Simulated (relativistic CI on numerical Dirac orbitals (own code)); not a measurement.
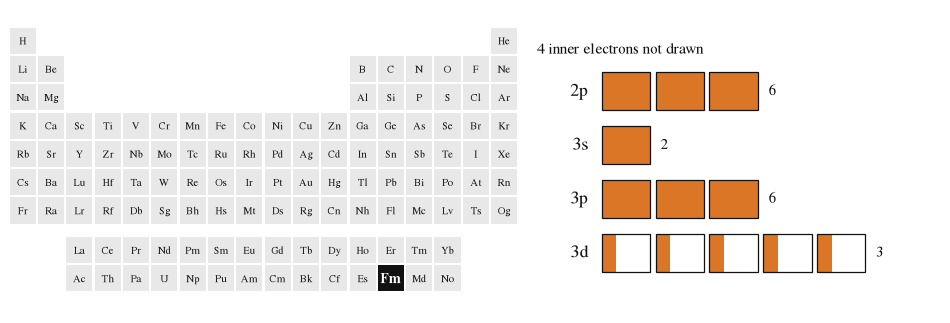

Fig. 1: Left, the place of fermium in the periodic table; right, the outer shells of the leading configuration of the lowest level: a box for each of the 2l + 1 orbitals, shaded by the share of the shell that is filled, with the electron count at the right.

Fm⁷⁹⁺: relativistic CI calculation

System: Fm⁷⁹⁺.
Method: Dirac-Coulomb-Breit CI, KLI orbitals optimised for each configuration, model QED (radiative potential, 1s self-energy scaled to tabulated hydrogen-like ionisation energies) (relativistic CI on numerical Dirac orbitals, in-house).

### Input file
```
atom Fm  Z=100  charge=79  electrons=21
nucleus A=257  rms_radius_fm=5.8852
hamiltonian dirac-coulomb  breit=on  qed=on  c_scale=1
orbitals kli  potential=per-configuration
slater_scale 1
correlation none
mixing on
configurations
  [Ar] 3d3
  [Ne] 3s2 3p5 3d4
  [Ne] 3s 3p6 3d4
  [Ar] 3d2 4s
  [Ar] 3d2 4p
  [Ar] 3d2 4d
  [Ne] 3s2 3p5 3d3 4s
  [Ar] 3d2 4f
  [Ne] 3s2 3p5 3d3 4p
  [Ar] 3d 4s 4p
  [Ne] 3s 3p6 3d3 4s
  [Ar] 3d2 5s
  [Ar] 3d2 5p
  [Ne] 3s 3p6 3d3 4p
  [Ar] 3d 4p 4d
  [Ar] 3d2 5d
  [Ne] 3p6 3d4 4p
  [Ar] 3d2 5f
  [Ar] 3d2 6p
  [Ar] 3d2 6f
  [Ne] 3p6 3d5
  [Ne] 3p5 3d6
  [Ne] 3p5 3d5 4s
  [Ar] 3d 4s2
  [Ar] 4s2 4p
  [Ar] 4s2 4d
  [Ar] 3d 4s 4d
  [Ar] 4s 4p 4d
  [Ar] 4s 4d2
  [Ne] 3s2 3p5 3d 4s2 4d
  [Ar] 3d 4p2
  [Ar] 4s 4p2
  [Ar] 4p3
  [Ar] 4p2 4d
  [Ne] 3s2 3p5 3d 4s 4p2
  [Ne] 3p6 3d4 4s
  [Ne] 3p5 3d4 4s2
  [Ne] 3s 3p6 3d2 4s2
  [Ne] 3s 3p6 3d 4s2 4p
  [Ne] 3s 3p6 3d 4s2 4d
end
```

Hardware: 1 thread of Arm Neoverse V1, 24 GiB of memory available, shared host.

The run was one of a batch that the task file lists, launched with:
```bash
python <driver script> task.json out
```

The program writes its results to a structured record and prints no log; tables and figures of this report are taken from that record.

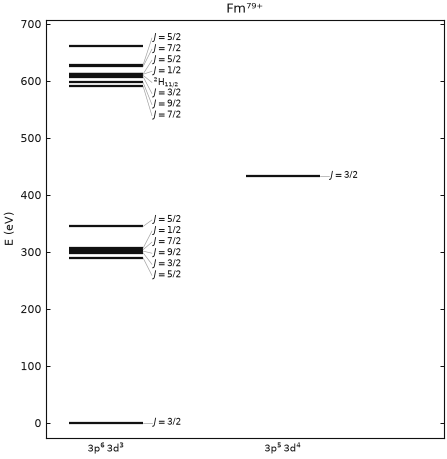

Fig. 2: Level diagram of Fm⁷⁹⁺. The lowest level is 3p⁶ 3d³ [(3d₃/₂)³] J = 3/2. The first excited level, 3p⁶ 3d³ [(3d₃/₂)² 3d₅/₂] J = 5/2, lies at 289 eV. The lowest level of opposite parity, 3p⁵ 3d⁴ [(3p₃/₂)³] J = 3/2, is at 433 eV. The levels are close to jj coupling (mean leading weight 56 % in LS and 100 % in jj).

| Configuration | Level | E (eV) | LS purity (%) |
| --- | --- | --- | --- |
| 3p⁶ 3d³ | [(3d₃/₂)³] J = 3/2 | 0 | 44 |
| 3p⁶ 3d³ | [(3d₃/₂)² 3d₅/₂] J = 5/2 | 289.3 | 77 |
| 3p⁶ 3d³ | [(3d₃/₂)² 3d₅/₂] J = 3/2 | 298.3 | 38 |
| 3p⁶ 3d³ | [(3d₃/₂)² 3d₅/₂] J = 9/2 | 301.2 | 51 |
| 3p⁶ 3d³ | [(3d₃/₂)² 3d₅/₂] J = 7/2 | 303.7 | 51 |
| 3p⁶ 3d³ | [(3d₃/₂)² 3d₅/₂] J = 1/2 | 306.3 | 55 |
| 3p⁶ 3d³ | [(3d₃/₂)² 3d₅/₂] J = 5/2 | 344.6 | 54 |
| 3p⁵ 3d⁴ | [(3p₃/₂)³] J = 3/2 | 433.0 | 20 |
| 3p⁶ 3d³ | [3d₃/₂ (3d₅/₂)²] J = 7/2 | 590.7 | 74 |
| 3p⁶ 3d³ | [3d₃/₂ (3d₅/₂)²] J = 9/2 | 597.2 | 47 |
| 3p⁶ 3d³ | [3d₃/₂ (3d₅/₂)²] J = 3/2 | 607.2 | 40 |
| 3p⁶ 3d³ | ²H₁₁/₂ | 609.5 | 100 |
| 3p⁶ 3d³ | [3d₃/₂ (3d₅/₂)²] J = 1/2 | 611.5 | 55 |
| 3p⁶ 3d³ | [3d₃/₂ (3d₅/₂)²] J = 5/2 | 611.7 | 46 |
| 3p⁶ 3d³ | [3d₃/₂ (3d₅/₂)²] J = 7/2 | 625.1 | 73 |
| 3p⁶ 3d³ | [3d₃/₂ (3d₅/₂)²] J = 5/2 | 627.8 | 49 |
| 3p⁶ 3d³ | [3d₃/₂ (3d₅/₂)²] J = 3/2 | 660.3 | 86 |

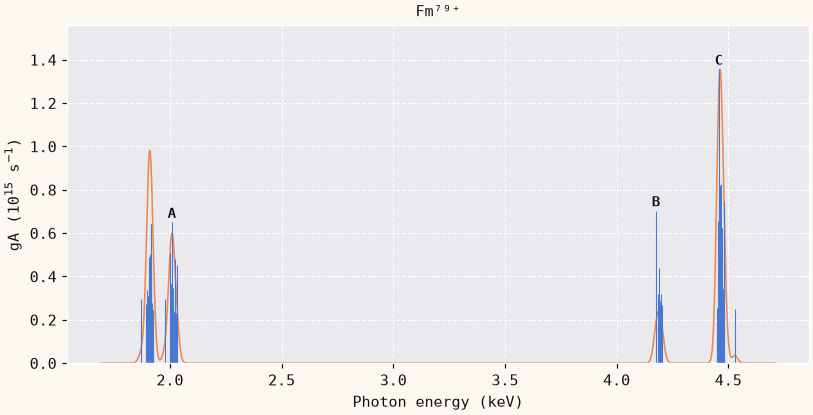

Fig. 3: The stronger electric dipole lines (weighted rates gA) for Fm⁷⁹⁺ (fermium, Z = 100). The envelope is a Gaussian of full width 0.03 keV, scaled to the tallest stick. A: 3s² 3p⁵ 3d⁴ [3p₁/₂ (3d₃/₂)² (3d₅/₂)²] J = 11/2 → 3s² 3p⁶ 3d³ ²H₁₁/₂, 2.008 keV, gA = 6.5×10¹⁴ s⁻¹; B: 3s² 3p⁵ 3d³ 4p [(3p₃/₂)³ (3d₃/₂)² 3d₅/₂ 4p₁/₂] J = 11/2 → 3s² 3p⁵ 3d⁴ [(3p₃/₂)³ (3d₃/₂)³ 3d₅/₂] J = 11/2, 4.176 keV, gA = 7.0×10¹⁴ s⁻¹; C: 3s² 3p⁵ 3d³ 4s [(3p₃/₂)³ (3d₃/₂)² 3d₅/₂ 4s] J = 11/2 → 3s² 3p⁶ 3d³ [(3d₃/₂)² 3d₅/₂] J = 9/2, 4.457 keV, gA = 1.4×10¹⁵ s⁻¹. The strongest, C, lies in the soft X-ray region.

### Summary

| quantity | value |
| --- | --- |
| outcome | converged |
| lowest level | 3s² 3p⁶ 3d³ [(3d₃/₂)³] J = 3/2 |
| first excited level | 3s² 3p⁶ 3d³ [(3d₃/₂)² 3d₅/₂] J = 5/2, 2,333,593 cm⁻¹ |
| ionisation energy | 10861.143 eV |
| levels computed | 3715 |
| SCF iterations | 278 |
| wall time | 4.4 s |

### Notes

Caveats: only a limited list of configurations is included, so lower levels can be missing; only lines among the lowest 400 of 3715 levels are drawn, so those from 3s² 3p⁵ 3d³ 4s and 3s² 3p⁵ 3d³ 4p are incomplete.
